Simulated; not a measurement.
# Single-point calculation of Eu2Si (part 1 of 2)

System: Eu2Si (Pnma, 12 atoms in the cell).
Method: DFT, r2SCAN, plane waves, PAW, Ueff = 6 eV on Eu f, spin-polarised.

The structure was built on a prototype by a generator; it need not be a known phase. Figures and captions count atoms from 1; the log counts them from 0 in places.

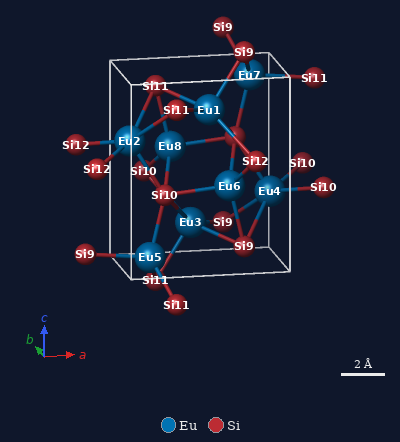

The structure as given in the input (ball-and-stick view of the cell of the calculation, seen slightly off an axis; bonded neighbours outside the cell are drawn too; atoms are numbered from 1 in the order of the input). An atom can appear more than once, as a periodic image.

### Key numbers

- outcome: converged
- space group (tolerance 0.01 Å): Pnma (62)
- electrons treated: 152
- free energy: −72802.2790 eV
- Fermi energy: 10.122 eV
- gap on the k-point mesh: none (metallic)
- net moment of the cell: 56.01 μB
- integrated absolute moment: 57.81 μB
- pressure: 2.42 GPa
- largest force (length of the vector): 0.064 eV/Å
- hardware: 8 threads of Arm Neoverse V2, 24 GiB of memory available, shared host
- wall time: 3.1 min (CPU time 23 min)
- peak memory: 5.7 GiB

### Remarks

Settings chosen away from the usual ones: hamiltonian.hubbard set to {"sites": [{"species": "Eu", "l": "f", "u_eff": 6.0}], "double_counting": "fll"}. Warnings of the run: the state was not tested for a lower one. DFT+U on an f shell has many self-consistent states, and spin–orbit coupling is left out here.

### The input
```yaml
crystal:
  lattice:
    - [7.604987668, 0.0, 0.0]
    - [0.0, 4.9022100327, 0.0]
    - [0.0, 0.0, 9.398786086]
  atoms:
    - { symbol: Eu, position: [0.5254814786, 0.25, 0.8202312155], spin: 7.57 }
    - { symbol: Eu, position: [0.0254814786, 0.25, 0.6797687845], spin: 7.57 }
    - { symbol: Eu, position: [0.4745185214, 0.75, 0.1797687845], spin: 7.57 }
    - { symbol: Eu, position: [0.9745185214, 0.75, 0.3202312155], spin: 7.57 }
    - { symbol: Eu, position: [0.1538216691, 0.25, 0.0759123103], spin: 7.49 }
    - { symbol: Eu, position: [0.6538216691, 0.25, 0.4240876897], spin: 7.49 }
    - { symbol: Eu, position: [0.8461783309, 0.75, 0.9240876897], spin: 7.49 }
    - { symbol: Eu, position: [0.3461783309, 0.75, 0.5759123103], spin: 7.49 }
    - { symbol: Si, position: [0.7459634308, 0.25, 0.1082933676], spin: -0.24 }
    - { symbol: Si, position: [0.2459634308, 0.25, 0.3917066324], spin: -0.24 }
    - { symbol: Si, position: [0.2540365692, 0.75, 0.8917066324], spin: -0.24 }
    - { symbol: Si, position: [0.7540365692, 0.75, 0.6082933676], spin: -0.24 }
basis:
  ecutwfc: 500
kpoints:
  mp_grid: { grid: [4, 6, 4] }
hamiltonian:
  xc: r2scan
  hubbard: { sites: [{ species: Eu, l: f, u_eff: 6.0 }], double_counting: fll }
scf:
  occupations: { method: gaussian, width: 0.05 }
  lower_state_search: "off"
output:
  forces: true
  eigenvalues: true
  stress: true
magnetization:
  spin_polarized: true
```

Run as:
```bash
dft run input.yaml --threads 8 --pin off --max-ram 14336MiB --backend cpu --events-out ev --progress --plain --runs-dir out
```

### What the program printed
```
Eu: projections on atomic orbitals take those of the free atom [Kr 4d10] 4f7 5s2 5p6 5d0 6s2, of charge +0.00 (hamiltonian.pseudopotentials.projection_atoms); the dataset's partial waves leave at most 1.0e-3 of an orbital's norm unspanned inside its sphere
Si: projections on atomic orbitals take those of the free atom [Ne] 3s2 3p2, of charge +0.00 (hamiltonian.pseudopotentials.projection_atoms); the dataset's partial waves leave at most 6.1e-8 of an orbital's norm unspanned inside its sphere
Engine: dft, aarch64-unknown-linux-gnu
Pseudopotentials: kind: paw
Pseudopotential: Eu, paw, valence charge 17, recommended cutoff 500 eV (meta_gga), Eu.paw
Pseudopotential: Si, paw, valence charge 4, recommended cutoff 500 eV (meta_gga), Si.paw
Functional definition: r2SCAN
  parameter k0 = 0.174
  parameter k1 = 0.065
  parameter a1 = 4.9479
  exchange = r2scan_x(k0 = k0, k1 = k1, a1 = a1)
  correlation = r2scan_c
Crystal: 12 atoms, lattice volume = 350.398 Å³
Basis set: ecut = 500 eV, 8861 PW (Γ), exchange–correlation on 240×144×288 points (64 copies of the dense FFT grid, shifted against one another)
Bands: 128, of which v1, the nominal top of the filled ones, is band 76 counted from 1 (75 counted from 0)
Symmetry: 8 space group operations
Space group: Pnma (ITA 62), of the structure as read, at distance tolerance 7.0e-5 Å
Magnetic group: BNS 62.441 (UNI 539), of the structure as read, at distance tolerance 7.0e-5 Å
k-points: 36 of 96
Non-local potential: Eu, projectors of the file, l = 0: 3, l = 1: 2, l = 2: 2, l = 3: 3
Non-local potential: Si, projectors of the file, l = 0: 2, l = 1: 2, l = 2: 2
PAW form: soft (Blöchl's): semilocal exchange-correlation on the pseudo side does not see the compensation charge
PAW frozen core: Eu, regenerated for the run's functional (the file was generated under x = pbe(κ = 0.804, μ = 0.2195149727645171), c = pbe(β = 0.06672455060314922))
PAW frozen core: Si, regenerated for the run's functional (the file was generated under x = pbe(κ = 0.804, μ = 0.2195149727645171), c = pbe(β = 0.06672455060314922))
PAW one-centre angular grid: Eu, 2702 points (default); XC on 160 Gauss nodes
PAW one-centre angular grid: Si, 302 points (default); XC on 160 Gauss nodes
Initial density: superposition of atomic densities (chi_scale 0.1, normalization cell)
Starting moments: Σ|m| = 61.2 μB on 12 of 12 sites
Initial wavefunctions: pseudopotential atomic-orbital guess
Functional: x = r2scan, c = r2scan; τ floored in thin density (d = 2e-4 eV/Å³)
SCF iter   1: F=-72793.967253 eV  HF=-72768.283045 eV  |F-HF|=2.57e1  |Δ(HF+E_count)|=         —  Δρ=2.92e-1 (↑2.92e-1 ↓2.23e-1)  dr2=1.75e1  dr2_τ=3.00e0  dr2_m=2.13e2  M=56.978 μB ∫|m|=59.593 μB  β_m=0.30  ethr=3.10e-3  ⟨swp⟩=6.1  Hψ=35127  notcnv=0  defer=60
preconditioner: auto → Kerker (q_TF=auto, 2.374 Å⁻¹)  [metal: Δε(μ)=0.017 eV  Ē_g=13.763 eV  σ=0.050 eV  W_gap=0.19  n_scr=72 (ndim 8)  ℏωp=23.1 eV  f_vac=0.000  D(μ)=9.59/eV (n_scr^D=72)]
spin=Collinear: Kerker preconditioning applied to the charge; magnetization (m = ρ↑ − ρ↓) channel mixes plain (no charge-response kernel on spin).
SCF iter   2: F=-72799.717130 eV  HF=-72780.789690 eV  |F-HF|=1.89e1  |Δ(HF+E_count)|=    1.25e1  Δρ=1.99e-1 (↑1.99e-1 ↓1.59e-1)  dr2=7.60e0  dr2_τ=9.07e-1  dr2_m=1.02e2  M=56.269 μB ∫|m|=59.293 μB  β_m=1.00  ethr=3.10e-3  ⟨swp⟩=4.7  Hψ=23430  notcnv=0  defer=1271  κ⁻¹=1.0e0(r=1)
SCF iter   3: F=-72798.402949 eV  HF=-72751.489603 eV  |F-HF|=4.69e1  |Δ(HF+E_count)|=    2.93e1  Δρ=1.98e-2 (↑1.81e-2 ↓1.98e-2)  dr2=1.17e0  dr2_τ=2.30e-1  dr2_m=9.86e-1  M=56.009 μB ∫|m|=58.488 μB  β_m=0.30  ethr=3.10e-3  ⟨swp⟩=8.6  Hψ=35967  notcnv=0  defer=1400  κ⁻¹=1.9e-2(r=2)
SCF iter   4: F=-72800.414845 eV  HF=-72777.294324 eV  |F-HF|=2.31e1  |Δ(HF+E_count)|=    2.58e1  Δρ=1.78e-2 (↑1.78e-2 ↓9.81e-3)  dr2=6.39e-1  dr2_τ=2.49e-2  dr2_m=5.58e-1  M=56.019 μB ∫|m|=58.432 μB  β_m=0.30  ethr=7.67e-4  ⟨swp⟩=5.3  Hψ=23158  notcnv=0  defer=1352  κ⁻¹=1.9e-3(r=3)
SCF iter   5: F=-72801.235370 eV  HF=-72790.151184 eV  |F-HF|=1.11e1  |Δ(HF+E_count)|=    1.29e1  Δρ=8.88e-3 (↑2.99e-3 ↓8.88e-3)  dr2=2.42e-1  dr2_τ=2.35e-2  dr2_m=3.36e-2  M=56.014 μB ∫|m|=58.209 μB  β_m=0.30  ethr=4.21e-4  ⟨swp⟩=7.0  Hψ=27372  notcnv=0  defer=1634  κ⁻¹=5.3e-4(r=4)
SCF iter   6: F=-72801.738457 eV  HF=-72795.916976 eV  |F-HF|=5.82e0  |Δ(HF+E_count)|=    5.77e0  Δρ=9.01e-3 (↑9.01e-3 ↓4.36e-3)  dr2=1.02e-1  dr2_τ=2.03e-2  dr2_m=1.31e-1  M=56.016 μB ∫|m|=58.139 μB  β_m=0.30  ethr=1.59e-4  ⟨swp⟩=5.9  Hψ=23273  notcnv=0  defer=1360  κ⁻¹=1.6e-4(r=5)
SCF iter   7: F=-72802.028788 eV  HF=-72798.920469 eV  |F-HF|=3.11e0  |Δ(HF+E_count)|=    3.00e0  Δρ=2.98e-3 (↑2.17e-3 ↓2.98e-3)  dr2=3.49e-3  dr2_τ=7.71e-3  dr2_m=2.07e-2  M=56.012 μB ∫|m|=58.053 μB  β_m=0.30  ethr=6.71e-5  ⟨swp⟩=6.3  Hψ=24565  notcnv=0  defer=1484  κ⁻¹=1.9e-5(r=6)
SCF iter   8: F=-72802.123529 eV  HF=-72800.608749 eV  |F-HF|=1.51e0  |Δ(HF+E_count)|=    1.69e0  Δρ=2.50e-3 (↑2.50e-3 ↓1.95e-3)  dr2=3.93e-3  dr2_τ=4.05e-3  dr2_m=1.52e-2  M=56.011 μB ∫|m|=57.990 μB  β_m=1.20  ethr=2.30e-6  ⟨swp⟩=5.8  Hψ=26688  notcnv=0  defer=1411
Mixer restart at iter 8: flushing history
spin-set hold released at iteration 8 (site moments contracting): the magnetisation degrees of freedom join the quasi-Newton model from the next iteration; the mixer history was flushed
SCF iter   9: F=-72802.218663 eV  HF=-72801.421146 eV  |F-HF|=7.98e-1  |Δ(HF+E_count)|=   8.12e-1  Δρ=5.71e-4 (↑3.83e-4 ↓5.71e-4)  dr2=4.59e-4  dr2_τ=8.61e-4  dr2_m=5.39e-4  M=56.015 μB ∫|m|=57.906 μB  β_m=1.20  ethr=2.30e-6  ⟨swp⟩=5.1  Hψ=24831  notcnv=0  defer=1304  κ⁻¹=1.0e0(r=1)
SCF iter  10: F=-72802.249395 eV  HF=-72801.862252 eV  |F-HF|=3.87e-1  |Δ(HF+E_count)|=   4.41e-1  Δρ=6.18e-4 (↑3.32e-4 ↓6.18e-4)  dr2=1.05e-3  dr2_τ=2.89e-4  dr2_m=4.25e-4  M=56.015 μB ∫|m|=57.865 μB  β_m=1.20  ethr=3.02e-7  ⟨swp⟩=3.5  Hψ=23092  notcnv=0  defer=1299  κ⁻¹=2.1e-2(r=2)
SCF iter  11: F=-72802.259125 eV  HF=-72801.999506 eV  |F-HF|=2.60e-1  |Δ(HF+E_count)|=   1.37e-1  Δρ=5.73e-4 (↑2.64e-4 ↓5.73e-4)  dr2=8.23e-4  dr2_τ=2.03e-4  dr2_m=3.70e-4  M=56.015 μB ∫|m|=57.853 μB  β_m=1.20  ethr=3.02e-7  ⟨swp⟩=3.1  Hψ=17052  notcnv=0  defer=1300  κ⁻¹=1.6e-3(r=3)
SCF iter  12: F=-72802.278641 eV  HF=-72802.277890 eV  |F-HF|=7.51e-4  |Δ(HF+E_count)|=   2.78e-1  Δρ=7.98e-5 (↑7.98e-5 ↓7.88e-5)  dr2=6.80e-5  dr2_τ=2.32e-6  dr2_m=1.69e-6  M=56.014 μB ∫|m|=57.806 μB  β_m=1.20  ethr=3.02e-7  ⟨swp⟩=5.3  Hψ=25823  notcnv=0  defer=1342  κ⁻¹=4.8e-4(r=4)
SCF iter  13: F=-72802.278949 eV  HF=-72802.279244 eV  |F-HF|=2.96e-4  |Δ(HF+E_count)|=   1.35e-3  Δρ=5.75e-5 (↑5.38e-5 ↓5.75e-5)  dr2=4.17e-5  dr2_τ=5.66e-7  dr2_m=4.77e-7  M=56.014 μB ∫|m|=57.812 μB  β_m=1.20  ethr=4.47e-8  ⟨swp⟩=2.4  Hψ=15313  notcnv=0  defer=1296  κ⁻¹=3.3e-4(r=5)
SCF iter  14: F=-72802.278674 eV  HF=-72802.274354 eV  |F-HF|=4.32e-3  |Δ(HF+E_count)|=   4.89e-3  Δρ=4.75e-5 (↑4.34e-5 ↓4.75e-5)  dr2=1.77e-5  dr2_τ=2.62e-6  dr2_m=4.29e-6  M=56.014 μB ∫|m|=57.820 μB  β_m=1.20  ethr=2.74e-8  ⟨swp⟩=3.3  Hψ=20660  notcnv=0  defer=1297  κ⁻¹=1.2e-4(r=6)
SCF iter  15: F=-72802.279000 eV  HF=-72802.279062 eV  |F-HF|=6.18e-5  |Δ(HF+E_count)|=   4.71e-3  Δρ=1.76e-5 (↑1.76e-5 ↓1.22e-5)  dr2=2.86e-6  dr2_τ=5.91e-8  dr2_m=1.13e-7  M=56.014 μB ∫|m|=57.813 μB  β_m=1.20  ethr=1.16e-8  ⟨swp⟩=3.6  Hψ=21463  notcnv=0  defer=1294  κ⁻¹=1.2e-5(r=7)
SCF iter  16: F=-72802.278994 eV  HF=-72802.278839 eV  |F-HF|=1.55e-4  |Δ(HF+E_count)|=   2.23e-4  Δρ=1.25e-5 (↑1.25e-5 ↓9.75e-6)  dr2=1.55e-6  dr2_τ=9.18e-8  dr2_m=7.56e-8  M=56.014 μB ∫|m|=57.811 μB  β_m=1.20  ethr=1.88e-9  ⟨swp⟩=2.8  Hψ=15569  notcnv=0  defer=1291  κ⁻¹=6.3e-6(r=8)
SCF iter  17: F=-72802.279005 eV  HF=-72802.278991 eV  |F-HF|=1.43e-5  |Δ(HF+E_count)|=   1.52e-4  Δρ=9.56e-6 (↑9.56e-6 ↓4.95e-6)  dr2=2.13e-7  dr2_τ=2.46e-8  dr2_m=8.94e-8  M=56.014 μB ∫|m|=57.812 μB  β_m=1.20  ethr=1.02e-9  ⟨swp⟩=3.1  Hψ=15827  notcnv=0  defer=1289  κ⁻¹=3.3e-5(r=8)
SCF iter  18: F=-72802.279003 eV  HF=-72802.278956 eV  |F-HF|=4.67e-5  |Δ(HF+E_count)|=   3.46e-5  Δρ=6.86e-6 (↑6.86e-6 ↓4.61e-6)  dr2=4.13e-8  dr2_τ=3.26e-8  dr2_m=9.85e-8  M=56.014 μB ∫|m|=57.812 μB  β_m=1.20  ethr=6.58e-11  ⟨swp⟩=22.3  Hψ=76449  notcnv=0  κ⁻¹=9.1e-6(r=8)
SCF iter  19: F=-72802.279005 eV  HF=-72802.278977 eV  |F-HF|=2.75e-5  |Δ(HF+E_count)|=   2.09e-5  Δρ=3.78e-6 (↑3.13e-6 ↓3.78e-6)  dr2=2.05e-8  dr2_τ=1.70e-8  dr2_m=3.45e-8  M=56.014 μB ∫|m|=57.812 μB  β_m=1.20  ethr=2.72e-11  ⟨swp⟩=6.3  Hψ=33090  notcnv=0  κ⁻¹=4.7e-6(r=8)
SCF iter  20: F=-72802.279007 eV  HF=-72802.279006 eV  |F-HF|=9.38e-7  |Δ(HF+E_count)|=   2.86e-5  Δρ=9.72e-7 (↑9.72e-7 ↓9.06e-7)  dr2=6.09e-9  dr2_τ=5.51e-10  dr2_m=2.20e-9  M=56.014 μB ∫|m|=57.812 μB  β_m=1.20  ethr=1.35e-11  ⟨swp⟩=7.3  Hψ=42390  notcnv=0  κ⁻¹=4.5e-5(r=8)
SCF iter  21: F=-72802.279007 eV  HF=-72802.279007 eV  |F-HF|=8.33e-8  |Δ(HF+E_count)|=   9.09e-7  Δρ=4.01e-7 (↑3.18e-7 ↓4.01e-7)  dr2=1.67e-9  dr2_τ=1.51e-10  dr2_m=2.42e-10  M=56.014 μB ∫|m|=57.812 μB  β_m=1.20  ethr=4.00e-12  ⟨swp⟩=5.1  Hψ=29255  notcnv=0  κ⁻¹=1.1e-5(r=8)
SCF iter  22: F=-72802.279007 eV  HF=-72802.279007 eV  |F-HF|=1.15e-9  |Δ(HF+E_count)|=   9.62e-8  Δρ=3.01e-7 (↑3.01e-7 ↓1.77e-7)  dr2=5.84e-10  dr2_τ=3.82e-12  dr2_m=8.14e-11  M=56.014 μB ∫|m|=57.812 μB  ethr=1.10e-12  ⟨swp⟩=4.0  Hψ=23211  notcnv=0
SCF 1 converged in 22 iterations: F = -72802.279007 eV  dr2 = 5.84e-10
  greatest PAW one-centre occupation: 0.998 electrons in one spin orbital (limit 2), on the Eu atom at site 7 (counted from 0), in its partial waves of l = 0
```

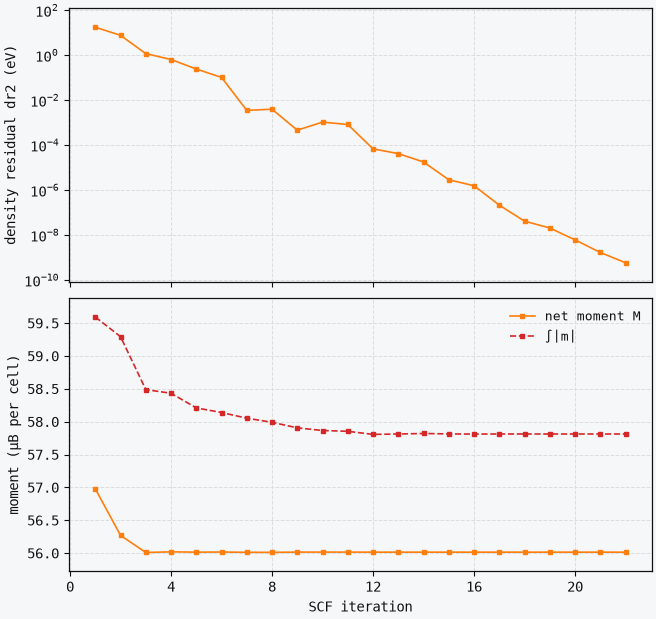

Convergence of the self-consistent field: density residual dr2 and magnetic moment against the SCF iteration. The residual comes down, with one marked jump up, by a factor of about 2.5, at step 10. The net moment goes from 57.0 to 56.0 μB per cell.

```
this state was not tested for a lower state beside it, because the mixer in use, unlike msr1, does not test its closes by its own steps (another_mixer; see scf.mixing.algorithm and scf.lower_state_search)
SCF converged after 22 iterations
Magnetization: 56.0139 μB (104.0069 up, 47.9931 down)
Absolute magnetization: 57.8125 μB (∫|ρ↑−ρ↓|, with the PAW one-centre terms)
Spin contamination: 0.2469 ħ² per cell (⟨S²⟩ above its minimum at these occupations)
Per-site moments (μB) at R_I (Å): [(6.9513404677200805, 1.3136512071476432), (6.951340467720085, 1.3136512071476432), (6.951340467720082, 1.313651207147643), (6.951340467720082, 1.313651207147643), (6.912217422174773, 1.2579931722705209), (6.9122174221747805, 1.257993172270521), (6.912217422174777, 1.2579931722705215), (6.912217422174782, 1.2579931722705213), (-0.19226902538941446, 1.257993172270521), (-0.19226902538941218, 1.2579931722705209), (-0.19226902538941532, 1.2579931722705213), (-0.19226902538941235, 1.2579931722705215)]
```
